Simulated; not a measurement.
**BCl3 (charge +1): geometry relaxation**

System: BCl3, charge +1, multiplicity 2.
Method: B3LYP/def2-SVP, UKS.

The geometry comes from this level: PBE0-D4/def2-TZVP. Figures and captions count atoms from 1; the log counts them from 0 in places.

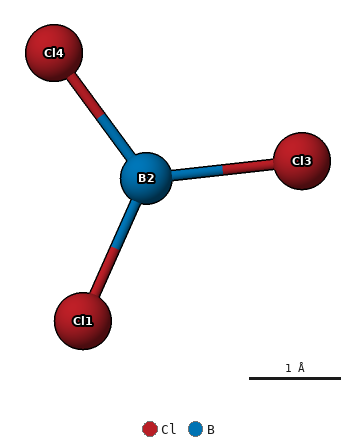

*The input geometry (ball-and-stick view, seen on its broad side; atoms are numbered from 1 in the order of the input).*

Bond lengths as drawn: B–Cl 1.74 Å.

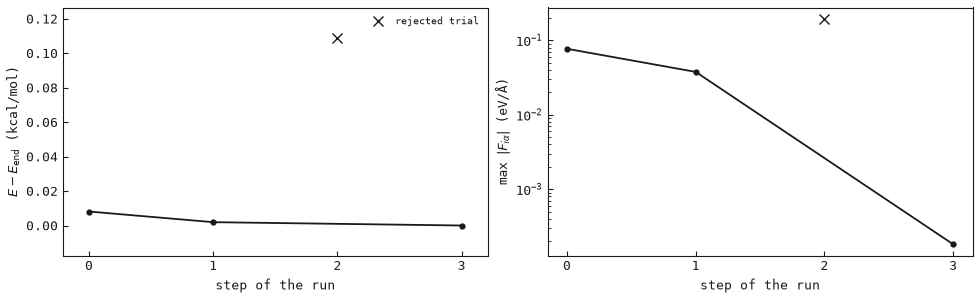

*Progress of the relaxation, step by step (the first geometry is step 0 here and step 1 in the log).*

The atoms keep their places after the best rigid fit (all moves are under 0.005 Å). After 3 geometry steps the energy has fallen by 0.01 kcal/mol. The largest force component goes from 0.077 to 0.00018 eV/Å. The line search rejected the trial step at point 2 (counted from 0) and went back.

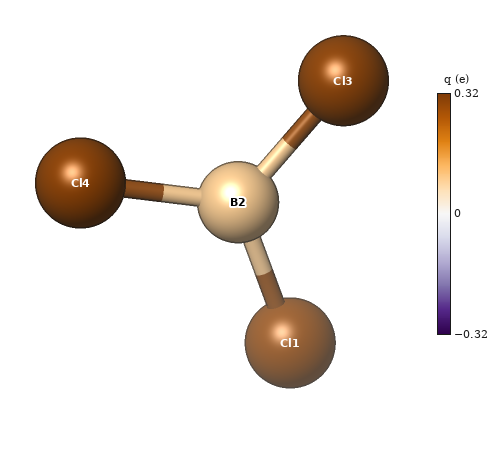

*Mulliken charges, as the colour of each atom (ball-and-stick view, seen at a tilt; atoms are numbered from 1 in the order of the input).*

By element: Cl +0.30 and B +0.10 e.

The input and output of the run follow.

**Input file**
```yaml
crystal:
  periodic: [false, false, false]
  atoms:
    - {symbol: Cl, position_ang: [-0.257920, 0.516440, 1.638340]}
    - {symbol: B, position_ang: [-0.000000, 0.000000, -0.000010]}
    - {symbol: Cl, position_ang: [0.942010, -1.423060, -0.324000]}
    - {symbol: Cl, position_ang: [-0.684100, 0.906610, -1.314320]}
basis:
  gaussian:
    orbitals: def2-SVP
total_charge: 1
magnetization:
  spin_polarized: true
  initial_magnetization: 1
hamiltonian:
  xc: {name: B3LYP}
relax: {}
```

Command:
```bash
dft run molecule.yaml --threads 1 --pin off --max-ram 3480MiB --events-out events.jsonl --progress --plain --runs-dir runs
```

**Output**
```
The last accepted step is kept in runs//last_step.txt (removed where the run ends without a failure and the disk answers)
Functional definition: B3LYP
  name "B3LYP"
  parameter a0 = 0.2
  parameter ax = 0.72
  parameter ac = 0.81
  exchange = (1 - a0 - ax)*slater_x + ax*b88_x + a0*exact_x
  correlation = (1 - ac)*vwn_rpa_c + ac*lyp_c
680 factors; integrals over basis functions are off by at most 2.7e-4 eV
mean field evaluation 1: about -38224.3559 eV, gradient 1.4e1 eV
mean field evaluation 2: about -38224.4184 eV, gradient 1.3e1 eV
mean field evaluation 4: about -38225.3386 eV, gradient 2.0e-1 eV
mean field evaluation 8: about -38225.3799 eV, gradient 2.6e-2 eV
mean field evaluation 16: about -38225.3799 eV, gradient 6.3e-5 eV
mean field -38225.37994678 eV, -1404.7568029512 hartree, gradient 3.6e-5 eV, S^2 0.753041; 2 other end points of the search recorded, 0 dependent functions left out
the calculation of the forces begins
reference -38225.38014086 eV, -1404.7568100834 hartree; 28, 27 occupied and 40, 41 virtual orbitals, 680 factors
relax step   1: F+E_penalty+E_count = -38225.37994678 eV  Δ(F+E_penalty+E_count) = +0.000e0 eV  max|allowed force component| = 7.709e-2 eV/Å  Δτ_max = 0.0000 Å  (43 SCF iters, accepted)
these checks for a lower state are left out or cut short: starts, cluster_reference, orbital_swaps, neighbouring_geometries, increment
680 factors; integrals over basis functions are off by at most 2.8e-4 eV
mean field -38225.38021467 eV, -1404.7568127957 hartree, gradient 1.8e-5 eV, S^2 0.753038; 0 other end points of the search recorded, 0 dependent functions left out
the calculation of the forces begins
reference -38225.38040866 eV, -1404.7568199250 hartree; 28, 27 occupied and 40, 41 virtual orbitals, 680 factors
relax step   2: F+E_penalty+E_count = -38225.38021467 eV  Δ(F+E_penalty+E_count) = -2.679e-4 eV  max|allowed force component| = 3.771e-2 eV/Å  Δτ_max = 0.0015 Å  (28 SCF iters, accepted)
these checks for a lower state are left out or cut short: starts, cluster_reference, orbital_swaps, neighbouring_geometries, increment
680 factors; integrals over basis functions are off by at most 2.8e-4 eV
mean field evaluation 32: about -38225.3347 eV, gradient 1.5e-2 eV
mean field -38225.37556816 eV, -1404.7566420398 hartree, gradient 1.2e-5 eV, S^2 0.753032; 0 other end points of the search recorded, 0 dependent functions left out
the calculation of the forces begins
reference -38225.37576225 eV, -1404.7566491723 hartree; 28, 27 occupied and 40, 41 virtual orbitals, 680 factors
relax step   3: F+E_penalty+E_count = -38225.37556816 eV  Δ(F+E_penalty+E_count) = +4.647e-3 eV  max|allowed force component| = 1.951e-1 eV/Å  Δτ_max = 0.0303 Å  (34 SCF iters, rejected (line search))
these checks for a lower state are left out or cut short: starts, cluster_reference, orbital_swaps, neighbouring_geometries, increment
680 factors; integrals over basis functions are off by at most 2.8e-4 eV
mean field -38225.38029898 eV, -1404.7568158943 hartree, gradient 1.5e-5 eV, S^2 0.753034; 0 other end points of the search recorded, 0 dependent functions left out
the calculation of the forces begins
reference -38225.38049290 eV, -1404.7568230206 hartree; 28, 27 occupied and 40, 41 virtual orbitals, 680 factors
relax step   4: F+E_penalty+E_count = -38225.38029898 eV  Δ(F+E_penalty+E_count) = -8.432e-5 eV  max|allowed force component| = 1.818e-4 eV/Å  Δτ_max = 0.0014 Å  (28 SCF iters, accepted)
680 factors; integrals over basis functions are off by at most 2.8e-4 eV
mean field evaluation 64: about -38225.2201 eV, gradient 1.6e0 eV
mean field -38225.38029898 eV, -1404.7568158943 hartree, gradient 1.5e-5 eV, S^2 0.753034; 3 other end points of the search recorded, 0 dependent functions left out
the calculation of the forces begins
reference -38225.38049290 eV, -1404.7568230206 hartree; 28, 27 occupied and 40, 41 virtual orbitals, 680 factors
Total energy: -38225.38049290 eV, -1404.7568230206 hartree
Atom 0 at    -0.257485     0.515578     1.635651 Å, force     0.000021    -0.000042    -0.000182 eV/Å
Atom 1 at    -0.000004     0.000000    -0.000006 Å, force     0.000003    -0.000010     0.000044 eV/Å
Atom 2 at     0.940453    -1.420705    -0.323460 Å, force    -0.000094     0.000144     0.000012 eV/Å
Atom 3 at    -0.682973     0.905117    -1.312175 Å, force     0.000071    -0.000092     0.000126 eV/Å
Dipole moment:     0.000004    -0.000005     0.000002 e Å
```

**Trajectory as extended XYZ (Å, eV, eV/Å), 4 frames, from step=1 to step=4**
```
4
Properties=species:S:1:pos:R:3:forces:R:3 step=1 energy=-38225.37995
Cl   -0.2579    0.5164    1.6383    0.0122  -0.0244  -0.0771
B     0.0000    0.0000    0.0000    0.0002  -0.0003   0.0002
Cl    0.9420   -1.4231   -0.3240   -0.0445   0.0672   0.0153
Cl   -0.6841    0.9066   -1.3143    0.0321  -0.0425   0.0616
4
Properties=species:S:1:pos:R:3:forces:R:3 step=2 energy=-38225.38021
Cl   -0.2576    0.5161    1.6370    0.0053  -0.0123  -0.0377
B    -0.0002   -0.0002    0.0000    0.0020   0.0011   0.0001
Cl    0.9413   -1.4218   -0.3237   -0.0224   0.0325   0.0075
Cl   -0.6834    0.9059   -1.3132    0.0151  -0.0212   0.0301
4
Properties=species:S:1:pos:R:3:forces:R:3 step=3 energy=-38225.37557 accepted=F
Cl   -0.2657    0.5098    1.6354    0.0631   0.0477   0.0086
B     0.0249    0.0168   -0.0014   -0.1951  -0.1315   0.0108
Cl    0.9318   -1.4257   -0.3229    0.0720   0.0332  -0.0060
Cl   -0.6910    0.8991   -1.3112    0.0599   0.0506  -0.0133
4
Properties=species:S:1:pos:R:3:forces:R:3 step=4 energy=-38225.38030
Cl   -0.2575    0.5156    1.6357    0.0000   0.0000  -0.0002
B     0.0000    0.0000    0.0000    0.0000   0.0000   0.0000
Cl    0.9405   -1.4207   -0.3235   -0.0001   0.0001   0.0000
Cl   -0.6830    0.9051   -1.3122    0.0001  -0.0001   0.0001
```

**Results in brief**

```tsv
quantity	value
outcome	converged
total energy	−1404.756823 hartree
basis functions	68
largest force	0.000 eV/Å
⟨S²⟩	0.753
SCF solution under orbital rotations	stable
hardware	1 thread of Arm Neoverse V2, 112 GiB of memory available, shared host
wall time	17 s
peak memory	0.17 GiB
```
